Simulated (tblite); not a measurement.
Relaxed scan of C$_{6}$H$_{10}$Sn

The run: relaxed scan of C$_{6}$H$_{10}$Sn. Method and program: GFN2-xTB relaxed scan under a harmonic restraint, gas phase (tblite 0.8.0).

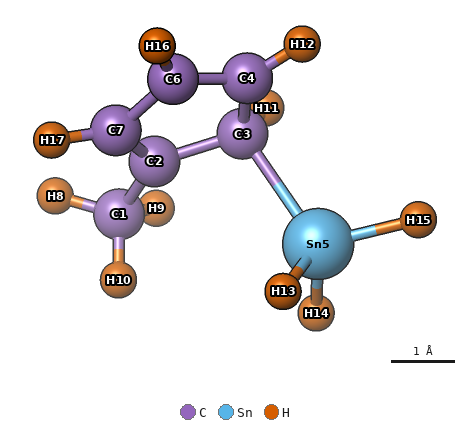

Figure 1. The input geometry (ball-and-stick view, seen at a tilt; atoms are numbered from 1 in the order of the input). Sticks mark near contacts.

Input file
```
{"job": {"xc": "GFN2-xTB", "basis": "xTB", "coordinate": [["d", [4, 3], 1], ["d", [4, 1], -1]], "kind": "drive"}, "charge": 0, "multiplicity": 1}
C     -1.519480     2.442318     2.507843
C     -0.637943     1.641325     1.615159
C     -1.145719     0.866183     0.460675
C      0.073597     0.336680    -0.181880
Sn    -2.232672    -0.853874     1.279384
C      1.137552     0.679501     0.565580
C      0.700902     1.483665     1.673430
H     -1.018731     3.357384     2.816868
H     -2.444017     2.702171     1.995009
H     -1.777085     1.882230     3.408810
H     -1.833233     1.399676    -0.191470
H      0.067257    -0.226296    -1.097261
H     -1.288729    -1.679296     2.371109
H     -3.631534    -0.373867     2.066979
H     -2.699631    -1.928468     0.086938
H      2.163714     0.423600     0.371189
H      1.362304     1.908409     2.408673
```

The first line tells a small driver script what to run in tblite; the rest is the geometry in Å.

Run on 1 CPU thread, shared host.

Launched with:
```bash
OMP_NUM_THREADS=1 python <driver script> task.json out
```

The program's output
```
point  coordinate     E/eV
  0     -0.149     -543.65097
  1     -0.295     -543.61253
  2     -0.441     -543.54366
  3     -0.585     -543.44322
  4     -0.733     -543.31143
  5     -0.973     -543.34622
  6     -1.119     -543.54112
  7     -1.266     -543.60904
```

Key numbers

| quantity | value |
| --- | --- |
| outcome | converged |
| wall time | 2 s |
| peak memory | 0.19 GiB |

Hardware: one thread of Arm Neoverse V2. The machine was shared with other jobs.
